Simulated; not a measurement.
Related calculations, starting from P (puckered monolayer).

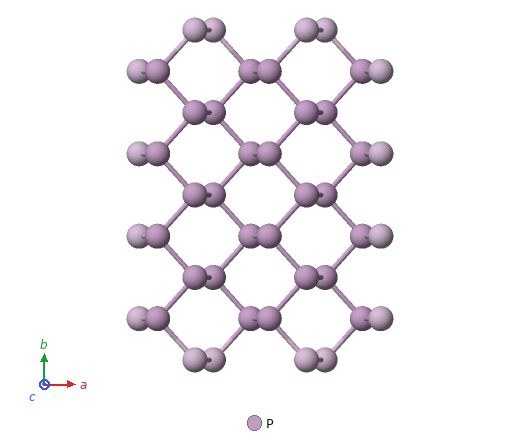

The structure (phosphorus pink). 2×3×1 cells are drawn. Some periodic images of atoms are drawn too.

The cell holds 4 atoms: 4 P. Cell: a = 4.444 Å, b = 3.283 Å, c = 27.400 Å, α = 90.0°, β = 90.0°, γ = 90.0°. Vacuum lies along c.

```
P
1.0
     4.44437    0.00000    0.00000
     0.00000    3.28270    0.00000
     0.00000    0.00000   27.40000
P
4
Direct
  0.08287 0.00000 0.53856
  0.41713 0.50000 0.53856
  0.58287 0.50000 0.46144
  0.91713 0.00000 0.46144
```

The structure was relaxed with PBEsol. The runs that relaxed it are not among those shown. PAW set soft_2, made with PBE.

G0W0 on PBEsol, 6×8×1 mesh, default PAW files, bands and screening cutoff raised together. Program: an electronic-structure code.

```csv
run,1000 / bands,G0W0 gap (eV)
"1933 bands, 165 eV",0.5173,1.527
"1057 bands, 110 eV",0.9461,1.515
"182 bands, 33 eV",5.495,1.261
```

Question: Fit the values against 1000 / bands by a straight line and predict the withheld run, 496 bands, 66 eV (1000 / bands = 2.016). How good is the prediction?

Least squares: the means are x = 2.319 and y = 1.434 eV; Σ(x − x̄)(y − ȳ) = -0.8283 and Σ(x − x̄)² = 15.21, so the slope is -0.05444.

G0W0: 1.561 −0.0544 x eV, with an r.m.s. residual of 0.005 eV. It predicts 1.451 eV; the run gave 1.441 eV, a miss of −0.010 eV, 4 % of the range of the series. The prediction is good.

With all rows in place the slope between neighbours lies between -0.06952 and -0.02826, so the series is no line and its intercept is not to be trusted; the two rows nearest to it give 1.542 eV.

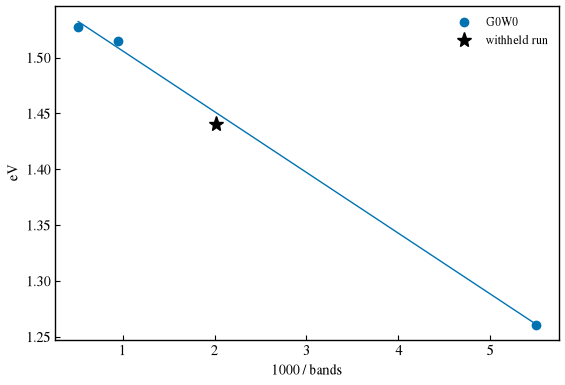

The fit and the withheld run.

Limits: not at the basis limit; coarse mesh for a sheet.

Measured cost of this study's runs, whether or not they are used above (G0W0, PBEsol, P, 4 atoms, k-mesh 6×8×1, cutoff 420 eV, contour deformation), all on 1 × NVIDIA H100 80GB HBM3 (shared by up to 6 runs) with 2 threads of AMD EPYC 7R13 (Zen 3), shared host:

| empty bands | screening cutoff | wall time |
| --- | --- | --- |
| 1047 | 110 eV | 99 s |
| 486 | 66 eV | 35 s |
| 172 | 33 eV | 21 s |
| 1923 | 165 eV | 7.2 min |

[Paths, hosts, dates, memory and timing lines, banners, echoed tables and standing remarks are left out of the program output.]

[Logs are printed without paths, hosts, clocks, repeated set-up lines and the standing remarks that a program may print on its own settings, such as how far it seeks lower states.]

[Runs of the session that timed out or met a known fault of the program may be left out.]

[Cells called generated may have been cut or substituted from an entry of the Crystallography Open Database or the Materials Project.]

[Hosts, paths, dates, database ids (printed as entryN), source tags and the programs' standing remarks are cut or masked in the printed files.]
